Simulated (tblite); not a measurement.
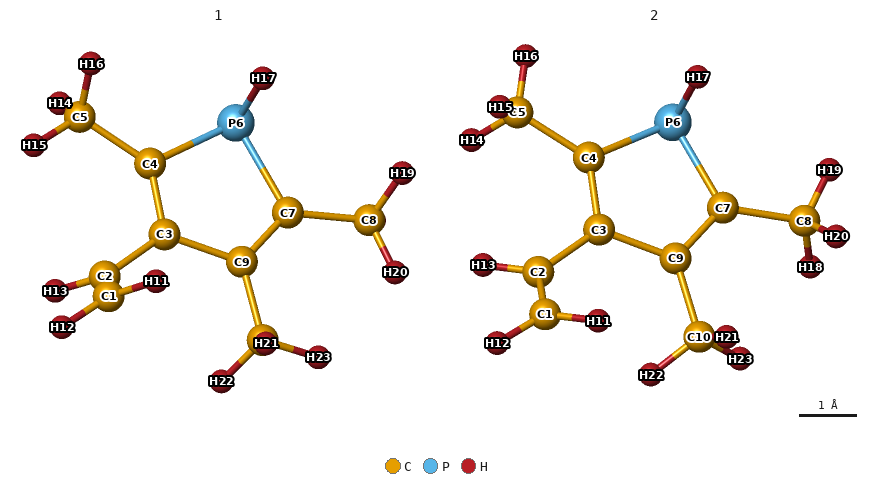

Two geometries of C9H13P, drawn at one scale. One is the start of a relaxation, the other its converged end. The picture is a ball-and-stick view, seen at a tilt.

These are results of tblite 0.8.0, GFN2-xTB geometry optimisation, gas phase, not measurements. 

Q: Which of the two is the end point?

A: Structure 2 is the relaxed one. The atom that moves furthest after the best rigid fit is H15 (1.02 Å). Largest moves by element: H 1.02 Å, C 0.40 Å, P 0.02 Å. Some distances before and after: C4–P6 1.865 → 1.812 Å, C1–C2 1.351 → 1.326 Å, P6–H17 1.423 → 1.399 Å, C1–H12 1.094 → 1.077 Å. Bond angles that change, for instance: C3–C9–C10 118.8° → 123.1°, C3–C4–C5 129.6° → 126.1°, C1–C2–C3 122.7° → 125.8°. Groups turn about C4–C5 by about 55°, C7–C8 by about 50°, C9–C10 by about 25°. Over 186 geometry steps the energy falls by 23.2 kJ/mol.

Time and hardware: the GFN2-xTB geometry optimisation behind this (23 atoms in its input) needed 1.4 s (wall time) on one thread of Arm Neoverse V2, with a peak memory of 0.18 GiB. The host was shared with other jobs.
